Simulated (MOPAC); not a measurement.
SiN2H4Br: property calculation

The run: property calculation of SiN2H4Br, multiplicity 2, SMILES N[Si](N)Br. Method and program: AM1, unrestricted, COSMO solvent acetonitrile (MOPAC 23.2.5).

The geometry was optimised with AM1.

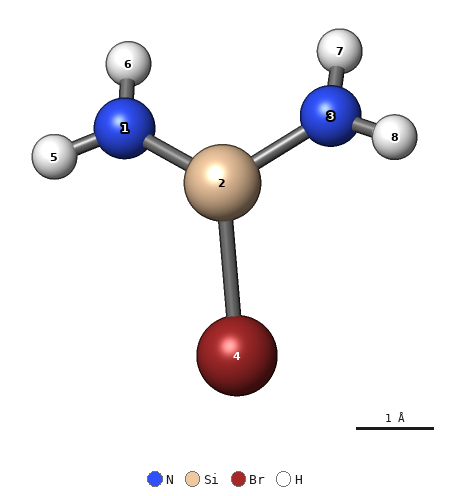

**Figure 1.** The structure (ball-and-stick view, seen at a tilt; atoms are numbered from 1 in the order of the input).

Input (input.mop)
```
AM1 SPIN EPS=35.7 ENPART UHF 1SCF MULLIK DISP AUX(PRECISION=9) THREADS=1
job BrH4N2Si
N[Si](N)Br
N 0.000000 1 0.000000 1 0.000000 1
Si 1.663291 1 0.000000 1 0.000000 1
N 2.349037 1 1.516110 1 0.000000 1
Br 2.694748 1 -1.584972 1 -1.261379 1
H -0.549623 1 -0.819950 1 0.053248 1
H -0.564544 1 0.809399 1 -0.048828 1
H 1.841562 1 2.362140 1 -0.050008 1
H 3.323681 1 1.675806 1 0.036129 1
```

Machine: 1 thread of Arm Neoverse V2, 24 GiB of memory available, shared host.

Launched with:
```bash
mopac input.mop
```

The program's output
```
MOPAC v23.2.5
AM1 CALCULATION RESULTS

 *  AM1        - The AM1 Hamiltonian to be used
 *  UHF        - UNRESTRICTED HARTREE-FOCK CALCULATION
 *  EPS=35.7   - USE COSMO IMPLICIT SOLVATION MODEL
 *  1SCF       - DO 1 SCF AND THEN STOP
 *  THREADS=1  - MULTI-THREADING NOT USED
 *  AUX        - OUTPUT AUXILIARY INFORMATION
 *  ENPART     - ENERGY TO BE PARTITIONED INTO COMPONENTS
 *  SPIN       - FINAL UHF SPIN MATRIX TO BE PRINTED
 *  DISP       - PRINT DISPERSION AND HYDROGEN BOND ENERGIES
 *  MULLIK     - THE MULLIKEN ANALYSIS TO BE PERFORMED
AM1 SPIN EPS=35.7 ENPART UHF 1SCF MULLIK DISP AUX(PRECISION=9) THREADS=1
 job BrH4N2Si
 N[Si](N)Br
   ATOM   CHEMICAL          X               Y               Z
  NUMBER   SYMBOL      (ANGSTROMS)     (ANGSTROMS)     (ANGSTROMS)

     1       N          0.00000000  *   0.00000000  *   0.00000000  *
     2      Si          1.66329100  *   0.00000000  *   0.00000000  *
     3       N          2.34903700  *   1.51611000  *   0.00000000  *
     4      Br          2.69474800  *  -1.58497200  *  -1.26137900  *
     5       H         -0.54962300  *  -0.81995000  *   0.05324800  *
     6       H         -0.56454400  *   0.80939900  *  -0.04882800  *
     7       H          1.84156200  *   2.36214000  *  -0.05000800  *
     8       H          3.32368100  *   1.67580600  *   0.03612900  *

          CARTESIAN COORDINATES

    NO.       ATOM           X           Y           Z

     1         N          0.0000      0.0000      0.0000
     2        Si          1.6633      0.0000      0.0000
     3         N          2.3490      1.5161      0.0000
     4        Br          2.6947     -1.5850     -1.2614
     5         H         -0.5496     -0.8200      0.0532
     6         H         -0.5645      0.8094     -0.0488
     7         H          1.8416      2.3621     -0.0500
     8         H          3.3237      1.6758      0.0361

           Empirical Formula: H4 N2 Si Br  =     8 atoms

      MOLECULAR POINT GROUP   :   Cs

          UHF CALCULATION, NO. OF ALPHA ELECTRONS =   13
                           NO. OF BETA  ELECTRONS =   12

 -------------------------------------------------------------------------------
 AM1 SPIN EPS=35.7 ENPART UHF 1SCF MULLIK DISP AUX(PRECISION=9) THREADS=1
 job BrH4N2Si
 N[Si](N)Br

     1SCF WAS SPECIFIED, SO BFGS WAS NOT USED
     SCF FIELD WAS ACHIEVED

                              AM1 CALCULATION

          FINAL HEAT OF FORMATION =        -79.58844 KCAL/MOL =    -332.99805 KJ/MOL

          TOTAL ENERGY            =     -20982.00684 KCAL/MOL = ELECTRONIC ENERGY + CORE-CORE REPULSION + SOLVATION ENERGY
          ENERGY OF ATOMS         =      20902.41840 KCAL/MOL
                              SUM =        -79.58844 KCAL/MOL
          DISPERSION ENERGY       =          0.00000 KCAL/MOL
                              SUM =        -79.58844 KCAL/MOL = FINAL HEAT OF FORMATION

          VAN DER WAALS AREA      =        122.12 SQUARE ANGSTROMS

          TOTAL ENERGY            =       -909.86593 EV
          ELECTRONIC ENERGY       =       -823.27090 EV
          CORE-CORE REPULSION     =        -86.59503 EV

          DIELECTRIC ENERGY       =         -0.48646 EV
          COSMO AREA              =        122.12 SQUARE ANGSTROMS
          COSMO VOLUME            =        111.66 CUBIC ANGSTROMS

          IONIZATION POTENTIAL    =          7.654632 EV
          ALPHA SOMO LUMO (EV)    =         -7.655  0.086
          BETA  SOMO LUMO (EV)    =        -10.209  0.235
          NO. OF ALPHA ELECTRONS  =         13
          NO. OF BETA  ELECTRONS  =         12
          MOLECULAR WEIGHT        =        140.0345         POINT GROUP:  Cs

          MOLECULAR DIMENSIONS (Angstroms)

            Atom       Atom       Distance
            H     8    H     5     4.60777
           Br     4    H     7     3.97106
           Si     2    H     6     0.62971

          SCF CALCULATIONS        =          2

          WALL-CLOCK TIME         =      0.008 SECONDS
          COMPUTATION TIME        =      0.009 SECONDS

   ATOM   CHEMICAL          X               Y               Z
  NUMBER   SYMBOL      (ANGSTROMS)     (ANGSTROMS)     (ANGSTROMS)

     1       N          0.00000000  *   0.00000000  *   0.00000000  *
     2      Si          1.66329100  *   0.00000000  *   0.00000000  *
     3       N          2.34903700  *   1.51611000  *   0.00000000  *
     4      Br          2.69474800  *  -1.58497200  *  -1.26137900  *
     5       H         -0.54962300  *  -0.81995000  *   0.05324800  *
     6       H         -0.56454400  *   0.80939900  *  -0.04882800  *
     7       H          1.84156200  *   2.36214000  *  -0.05000800  *
     8       H          3.32368100  *   1.67580600  *   0.03612900  *

                             CARTESIAN COORDINATES

   1    N        0.000000000     0.000000000     0.000000000
   2   Si        1.663291000     0.000000000     0.000000000
   3    N        2.349037000     1.516110000     0.000000000
   4   Br        2.694748000    -1.584972000    -1.261379000
   5    H       -0.549623000    -0.819950000     0.053248000
   6    H       -0.564544000     0.809399000    -0.048828000
   7    H        1.841562000     2.362140000    -0.050008000
   8    H        3.323681000     1.675806000     0.036129000

           Empirical Formula: H4 N2 Si Br  =     8 atoms

      MOLECULAR POINT GROUP   :   Cs

          ALPHA EIGENVALUES
 -32.76382 -32.59275 -29.35802 -17.30512 -16.91045 -16.65731 -14.85384 -13.16094
 -12.00747 -10.53831 -10.36602 -10.27009  -7.65463   0.08617   1.63048   2.19227
   5.39178   5.43013   6.22685   6.30353

           BETA EIGENVALUES
 -32.76168 -32.57640 -28.80069 -17.29271 -16.61252 -16.56049 -14.83453 -12.82593
 -11.20808 -10.35452 -10.23015 -10.20857   0.23514   1.12475   2.10280   2.30905
   5.41078   5.51431   6.25365   6.33096

              NET ATOMIC CHARGES AND DIPOLE CONTRIBUTIONS

  ATOM NO.   TYPE          CHARGE      No. of ELECS.   s-Pop       p-Pop
    1          N          -0.682682        5.6827     1.50011     4.18257
    2         Si           1.020241        2.9798     0.95558     2.02418
    3          N          -0.682351        5.6824     1.49995     4.18240
    4         Br          -0.511394        7.5114     1.96744     5.54396
    5          H           0.220165        0.7798     0.77983
    6          H           0.207806        0.7922     0.79219
    7          H           0.207849        0.7922     0.79215
    8          H           0.220366        0.7796     0.77963
 DIPOLE           X         Y         Z       TOTAL
 POINT-CHG.    -1.955     2.997     3.094     4.731
 HYBRID        -1.464     2.266    -0.428     2.731
 SUM           -3.419     5.263     2.666     6.819

          ATOMIC ORBITAL ELECTRON POPULATIONS

     Atom    s        px        py        pz
    1  N   1.50011   1.22765   1.15334   1.80158
    2 Si   0.95558   0.63000   0.77336   0.62081
    3  N   1.49995   1.16852   1.21148   1.80240
    4 Br   1.96744   1.89761   1.79728   1.84907
    5  H   0.77983
    6  H   0.79219
    7  H   0.79215
    8  H   0.77963

                    (SZ)    =    0.500000
                    (S**2)  =    0.758381

          SPIN DENSITY MATRIX

               S  N  1   PX  N  1   PY  N  1   PZ  N  1    S Si  2   PX Si  2
 ------------------------------------------------------------------------------
  S  N    1  -0.001456
 PX  N    1  -0.002022  -0.007180
 PY  N    1  -0.001395   0.001752  -0.002876
 PZ  N    1   0.012512   0.009547  -0.003049   0.005458
  S Si    2  -0.021103  -0.030250   0.008658  -0.080523   0.305960
 PX Si    2  -0.014262  -0.024185   0.003167  -0.034721   0.163521   0.101020
 PY Si    2   0.018207   0.025911  -0.005673   0.088140  -0.254493  -0.134126
 PZ Si    2  -0.012915  -0.022511   0.013734  -0.028195   0.183243   0.104992
  S  N    3   0.003077   0.004371  -0.001087  -0.000892  -0.020934  -0.010568
 PX  N    3  -0.000822  -0.001251   0.000876   0.003786   0.003642   0.001340
 PY  N    3  -0.004452  -0.004424   0.000264  -0.004278   0.030409   0.013326
 PZ  N    3  -0.000806   0.002512  -0.005193   0.006765  -0.080664  -0.065927
  S Br    4   0.002876   0.004520  -0.001027   0.013603  -0.048995  -0.028564
 PX Br    4  -0.005487  -0.006435   0.001002  -0.022071   0.078988   0.042108
 PY Br    4   0.006997   0.009623  -0.001286   0.028994  -0.120517  -0.072824
 PZ Br    4   0.008233   0.014149  -0.006878   0.035381  -0.190329  -0.122326
  S  H    5   0.002113   0.002791  -0.000103   0.002442  -0.008059  -0.000964
  S  H    6  -0.003294  -0.005263   0.001633  -0.025007   0.050003   0.030879
  S  H    7  -0.004780  -0.007137   0.001502  -0.013862   0.049749   0.027699
  S  H    8   0.000223   0.000820   0.000159   0.004241  -0.007547  -0.005959

              PY Si  2   PZ Si  2    S  N  3   PX  N  3   PY  N  3   PZ  N  3
 ------------------------------------------------------------------------------
 PY Si    2   0.223966
 PZ Si    2  -0.163286   0.110541
  S  N    3   0.020253  -0.012749  -0.001391
 PX  N    3  -0.007824  -0.003543   0.002216  -0.002258
 PY  N    3  -0.031408   0.025818   0.001384  -0.000608  -0.007928
 PZ  N    3   0.068412  -0.028782   0.012393  -0.001060  -0.009839   0.005900
  S Br    4   0.044414  -0.023569   0.002846  -0.000756  -0.004421   0.013634
 PX Br    4  -0.074227   0.032967  -0.004147   0.001612   0.005865  -0.017718
 PY Br    4   0.107489  -0.050440   0.007782  -0.002337  -0.009195   0.031871
 PZ Br    4   0.189930  -0.067190   0.008138   0.000861  -0.015394   0.035646
  S  H    5   0.007411  -0.007982   0.000236  -0.000418  -0.000713   0.004339
  S  H    6  -0.044784   0.035270  -0.004743   0.001397   0.007018  -0.013994
  S  H    7  -0.046472   0.035106  -0.003263   0.000382   0.005217  -0.024948
  S  H    8   0.003562  -0.007736   0.002028  -0.001023  -0.002471   0.002363

               S Br  4   PX Br  4   PY Br  4   PZ Br  4    S  H  5    S  H  6
 ------------------------------------------------------------------------------
  S Br    4   0.010044
 PX Br    4  -0.016491   0.028084
 PY Br    4   0.025148  -0.040877   0.063636
 PZ Br    4   0.040546  -0.064160   0.097972   0.140554
  S  H    5   0.001100  -0.002279   0.002764   0.008055  -0.000182
  S  H    6  -0.008036   0.014358  -0.021310  -0.035181  -0.002351   0.014261
  S  H    7  -0.007994   0.013755  -0.021557  -0.035030  -0.001225   0.010802
  S  H    8   0.001029  -0.001546   0.002997   0.007838  -0.000168  -0.001141

               S  H  7    S  H  8
 ------------------------------
  S  H    7   0.014086
  S  H    8  -0.002202  -0.000239

          ATOMIC ORBITAL SPIN POPULATIONS

    Atom   Total    s     px     py     pz
         Atomic
    1  N -0.0061 -0.001 -0.007 -0.003  0.005
    2 Si  0.7415  0.306  0.101  0.224  0.111
    3  N -0.0057 -0.001 -0.002 -0.008  0.006
    4 Br  0.2423  0.010  0.028  0.064  0.141
    5  H -0.0002 -0.000
    6  H  0.0143  0.014
    7  H  0.0141  0.014
    8  H -0.0002 -0.000

            For more detail of energy partitioning, add keyword 'LARGE'

                    Total contribution from hydrogen bonds:         0.000 disp.:    0.000 Tot:     0.000 kcal/mol

***  SUMMARY OF ENERGY PARTITION  ***
 ---------------------------------------
     ONE-CENTER TERMS

 ELECTRON-NUCLEAR  (ONE-ELECTRON)        -1441.9455 EV
 ELECTRON-ELECTRON (TWO-ELECTRON)          625.9179 EV

 TOTAL OF ONE-CENTER TERMS                -816.0277 EV
 ---------------------------------------
     TWO-CENTER TERMS

 RESONANCE ENERGY                          -84.4512 EV
 EXCHANGE ENERGY                           -34.5884 EV

 EXCHANGE + RESONANCE ENERGY:             -119.0396 EV

 ELECTRON-ELECTRON REPULSION              1246.8424 EV
 ELECTRON-NUCLEAR ATTRACTION             -2591.2119 EV
 NUCLEAR-NUCLEAR REPULSION                1370.0572 EV

 TOTAL ELECTROSTATIC INTERACTION            25.6878 EV

 GRAND TOTAL OF TWO-CENTER TERMS           -93.3518 EV
 ---------------------------------------
 ETOT (EONE + ETWO)                       -909.3795 EV

           MULLIKEN POPULATION ANALYSIS

        MULLIKEN POPULATIONS AND CHARGES

      NO.  ATOM   POPULATION      CHARGE
        1    N     5.895685     -0.895685
        2   Si     2.656893      1.343107
        3    N     5.895225     -0.895225
        4   Br     7.610639     -0.610639
        5    H     0.729420      0.270580
        6    H     0.741573      0.258427
        7    H     0.741454      0.258546
        8    H     0.729111      0.270889

 *                    *
 * JOB ENDED NORMALLY *
 *                    *

 TOTAL JOB TIME:             0.01 SECONDS

 == MOPAC DONE ==
```

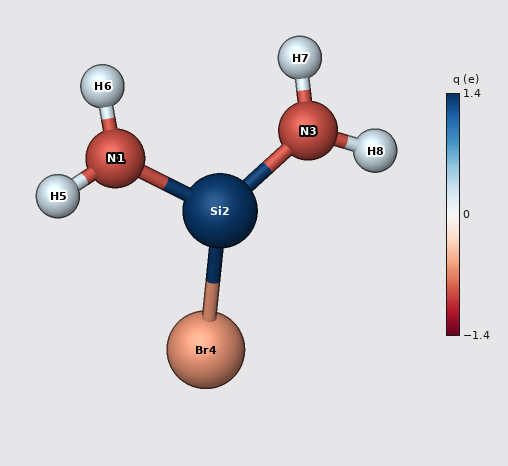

**Figure 2.** Mulliken charges, as the colour of each atom (ball-and-stick view, seen at a tilt; atoms are numbered from 1 in the order of the input). By element: N −0.90, Si +1.34, Br −0.61 and H +0.26 to +0.27 e.

Results in brief

| quantity | value |
| --- | --- |
| outcome | converged |
| total energy | −33.436956 hartree |
| dispersion energy | 0.000000 hartree |
| heat of formation | −79.59 kcal/mol |
| basis functions | 20 |
| ⟨S²⟩ | 0.758 |
| dipole moment | 6.82 D |
| peak memory | 0.074 GiB |

Remarks

MOPAC's energies along a path are heats of formation.
